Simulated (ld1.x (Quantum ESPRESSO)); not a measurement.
## Pseudopotential generation, with input and output: Ac

System: actinium (Ac, Z = 89), core [Rn], reference valence 6d1 7s2 7p0, valence charge 3.
Method: ultrasoft potential, BLYP, scalar-relativistic, made with ld1.x (Quantum ESPRESSO) 7.5.

Outcome:

| quantity | value |
| --- | --- |
| outcome | ended with an error |
| hardware | 1 CPU thread, shared host |

What went wrong:

The generator stopped with the message “chargeps: negative rho”. In words: the spherical valence density built from the smooth waves and the augmentation charge turned negative at some radius.

The input:
```
 &input
   title='Ac', zed=89., rel=1, dft='BLYP', iswitch=3,
   config='[Rn] 5f-2 6d1 7s2 7p0',
   nld=4, rlderiv=5.20, eminld=-2.0, emaxld=5.0, deld=0.02
 /
 &inputp
   pseudotype=3, tm=.true., lloc=-2, rcloc=3.15,
   nlcc=.false.,
   which_augfun='PSQ', rmatch_augfun=2.75,
   file_pseudopw='Ac.UPF', file_wfcaegen='ae.wfc', file_wfcncgen='nc.wfc', file_beta='beta', file_chi='chi', file_wfcusgen='us.wfc'
 /
7
7S  1  0   2.00   0.00  3.60  3.80  0.0
7S  1  0   0.00   4.65  3.60  3.80  0.0
7P  2  1   0.00   0.00  2.85  3.40  0.0
7P  2  1   0.00   0.45  2.85  3.40  0.0
6D  3  2   1.00   0.00  4.25  4.80  0.0
6D  3  2   0.00   0.20  4.25  4.80  0.0
5F  4  3  -2.00  -0.10  3.40  4.10  0.0
 &test
   configts(1)='6d1 7s2 7p0'
 /
```

Launched with:
```bash
ld1.x < Ac.in > Ac.out
```

Output:
```
     Program LD1 v.7.5

     !!!!!!!!!!!!!!!!!!! WARNING !!!!!!!!!!!!!!!!!!!!!!!
     Message from routine ld1_readin:
     US requires at least two energies per channel 5F
     !!!!!!!!!!!!!!!!!!!!!!!!!!!!!!!!!!!!!!!!!!!!!!!!!!!
     --------------------------- All-electron run ----------------------------

     Ac
     scalar relativistic calculation

     atomic number is 89.00
     dft =BLYP   lsd =0 sic =0 latt =0  beta=0.20 tr2=1.0E-14
     Exchange-correlation= BLYP
                           (   1   3   1   3   0   0   0)
     mesh =1289 r(mesh) = 100.62127 a.u. xmin = -7.00 dx = 0.01250
     1 Ry =  13.60569312 eV, c = 137.03599908

     n l     nl                  e(Ry)          e(Ha)          e(eV)
     1 0     1S 1( 2.00)     -7874.1779     -3937.0890   -107133.6485
     2 0     2S 1( 2.00)     -1453.6153      -726.8077    -19777.4438
     2 1     2P 1( 6.00)     -1220.0675      -610.0338    -16599.8644
     3 0     3S 1( 2.00)      -362.4515      -181.2258     -4931.4041
     3 1     3P 1( 6.00)      -297.0844      -148.5422     -4042.0391
     4 0     4S 1( 2.00)       -90.0235       -45.0118     -1224.8327
     4 1     4P 1( 6.00)       -68.6558       -34.3279      -934.1095
     3 2     3D 1(10.00)      -237.6276      -118.8138     -3233.0881
     5 0     5S 1( 2.00)       -19.2945        -9.6472      -262.5145
     5 1     5P 1( 6.00)       -12.8473        -6.4237      -174.7969
     4 2     4D 1(10.00)       -46.2198       -23.1099      -628.8530
     6 0     6S 1( 2.00)        -2.9689        -1.4844       -40.3938
     5 2     5D 1(10.00)        -5.8659        -2.9329       -79.8093
     4 3     4F 1(14.00)       -22.0800       -11.0400      -300.4131
     6 1     6P 1( 6.00)        -1.4618        -0.7309       -19.8889
     6 2     6D 1( 1.00)        -0.1521        -0.0761        -2.0698
     7 0     7S 1( 2.00)        -0.2782        -0.1391        -3.7845
     7 1     7P 1( 0.00)        -0.0776        -0.0388        -1.0564

     final scf error:  9.6E-15 reached in  30 iterations

     Etot =  -51410.182418 Ry,  -25705.091209 Ha, -699471.165372 eV

     Ekin =   59740.339516 Ry,   29870.169758 Ha,  812808.726519 eV
     Encl = -129529.234085 Ry,  -64764.617042 Ha,-1762335.009412 eV
     Eh   =   19270.665343 Ry,    9635.332672 Ha,  262190.758938 eV
     Exc  =    -891.953192 Ry,    -445.976596 Ha,  -12135.641417 eV

     normalization and overlap integrals

     s(1S/1S) =  1.000000  <r> =   0.0143  <r2> =    0.0003  r(max) =   0.0086
     s(2S/2S) =  1.000000  <r> =   0.0602  <r2> =    0.0043  r(max) =   0.0510
     s(2P/2P) =  1.000000  <r> =   0.0556  <r2> =    0.0038  r(max) =   0.0428
     s(3S/3S) =  1.000000  <r> =   0.1552  <r2> =    0.0276  r(max) =   0.1439
     s(3P/3P) =  1.000000  <r> =   0.1588  <r2> =    0.0293  r(max) =   0.1457
     s(4S/4S) =  1.000000  <r> =   0.3376  <r2> =    0.1286  r(max) =   0.3203
     s(4P/4P) =  1.000000  <r> =   0.3625  <r2> =    0.1492  r(max) =   0.3409
     s(3D/3D) =  1.000000  <r> =   0.1442  <r2> =    0.0243  r(max) =   0.1193
     s(5S/5S) =  1.000000  <r> =   0.7138  <r2> =    0.5693  r(max) =   0.6696
     s(5P/5P) =  1.000000  <r> =   0.8047  <r2> =    0.7267  r(max) =   0.7493
     s(4D/4D) =  1.000000  <r> =   0.3774  <r2> =    0.1639  r(max) =   0.3452
     s(6S/6S) =  1.000000  <r> =   1.5984  <r2> =    2.8546  r(max) =   1.4533
     s(5D/5D) =  1.000000  <r> =   0.9611  <r2> =    1.0504  r(max) =   0.8597
     s(4F/4F) =  1.000000  <r> =   0.3788  <r2> =    0.1688  r(max) =   0.3009
     s(6P/6P) =  1.000000  <r> =   1.9773  <r2> =    4.4048  r(max) =   1.7531
     s(6D/6D) =  1.000000  <r> =   3.5805  <r2> =   15.3791  r(max) =   2.6815
     s(7S/7S) =  1.000000  <r> =   4.3460  <r2> =   21.3636  r(max) =   3.7112
     s(7P/7P) =  1.000000  <r> =   6.5361  <r2> =   49.2362  r(max) =   5.3327

     ------------------------ End of All-electron run ------------------------

     --------------------- Generating US pseudopotential ---------------------

      Generating local potential from pseudized AE potential:
      Matching radius rcloc =   3.1500
      Enforcing V''(0)=0 (lloc=-2)

      Local pseudo, rcloc= 3.115 Estimated cut-off energy=     3.34 Ry
      Wfc-us  7S rcutus= 3.805  Estimated cut-off energy=     8.55 Ry
      Wfc-us  7S rcutus= 3.805  Estimated cut-off energy=     4.74 Ry
      Wfc-us  7P rcutus= 3.358  Estimated cut-off energy=    14.42 Ry
      Wfc-us  7P rcutus= 3.358  Estimated cut-off energy=     6.15 Ry
      Wfc-us  6D rcutus= 4.765  Estimated cut-off energy=     5.16 Ry
      Wfc-us  6D rcutus= 4.765  Estimated cut-off energy=     8.97 Ry
      Wfc-us  5F rcutus= 4.102  Estimated cut-off energy=     8.62 Ry

      Problem with multipole  2  0:  2  0 l3=  0     -0.0000221
      Problem with multipole  6  2:  7  3 l3=  5     -0.0000222

     Q pseudized with Bessel functions
     Expected ecutrho=      79.5281 due to l1=  2   l2=  3

       Warning: n=1, l=0 expected 0 nodes, found 1
       Setting wfc to zero for this iteration
       (This warning will only be printed once per wavefunction)

       Zero norm: self consistency problem; state:  2 (l=  0, j=0.0)

 %%%%%%%%%%%%%%%%%%%%%%%%%%%%%%%%%%%%%%%%%%%%%%%%%%%%%%%%%%%%%%%%%%%%%%%%%%%%%%
     Error in routine chargeps (1):
     negative rho
 %%%%%%%%%%%%%%%%%%%%%%%%%%%%%%%%%%%%%%%%%%%%%%%%%%%%%%%%%%%%%%%%%%%%%%%%%%%%%%

     stopping ...
```

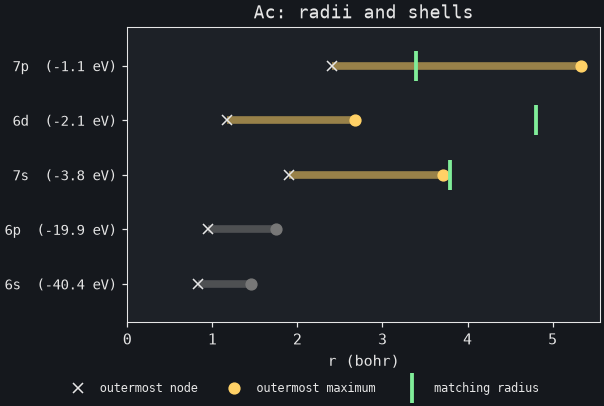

Figure 1. Outer shells of the all-electron reference atom: each bar runs from the outermost node (or the nucleus) to the outermost maximum of u(r); the tick is the radius chosen for the pseudo-wave. Shells without a tick have no pseudo-wave of their own. Levels, nodes and maxima are from ld1.x, scalar-relativistic.

- Radii against the shells: 7s: 3.80 bohr, outside the maximum; 6d: 4.80 bohr, outside the maximum; 7p: 3.40 bohr, between node and maximum.

Run time: the calculation behind this lasted 0.21 s of wall time on one thread (processor not recorded).
